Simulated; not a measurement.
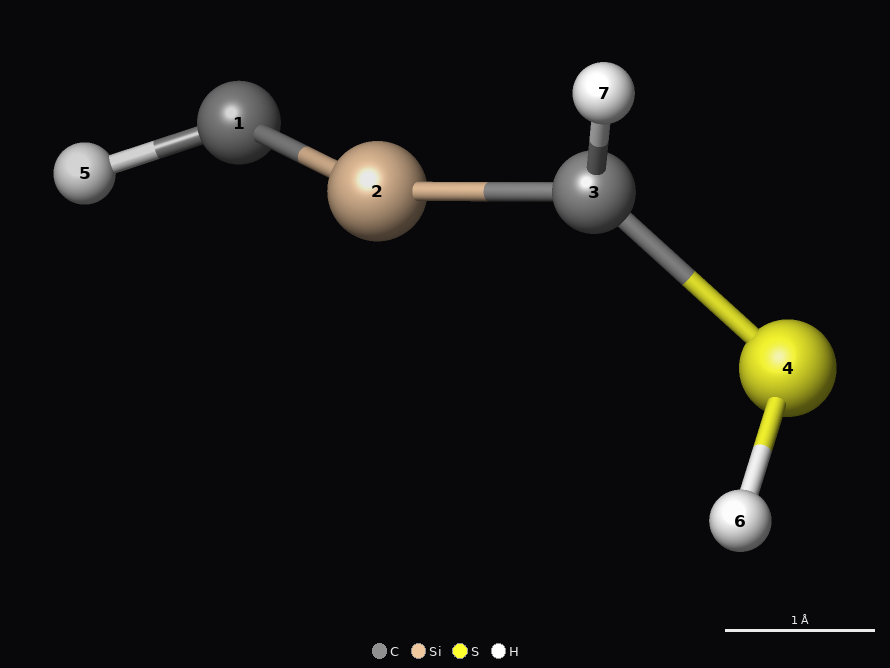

Orthographic view with a scale bar. The species has charge −1 and is a spin singlet. Computed geometry: PBE-D4/def2-SVPD optimisation. No frequency run is at hand to confirm it as a minimum.

Give an XYZ file in the frame of the picture: x to the right, y up, z towards the viewer, origin at the mean of the atomic positions.

```xyz
7
C2H3SSi
C   -1.68   0.77  -1.71
Si  -0.75   0.31  -0.37
C    0.70   0.30   0.65
S    2.00  -0.88   0.46
H   -2.72   0.43  -1.90
H    1.69  -1.90   1.34
H    0.77   0.97   1.52
```

Run time: the calculation behind this (7 atoms in its input) took 41 s (wall time) on 2 threads of Arm Neoverse V2. The host was shared, and the program was a development build.
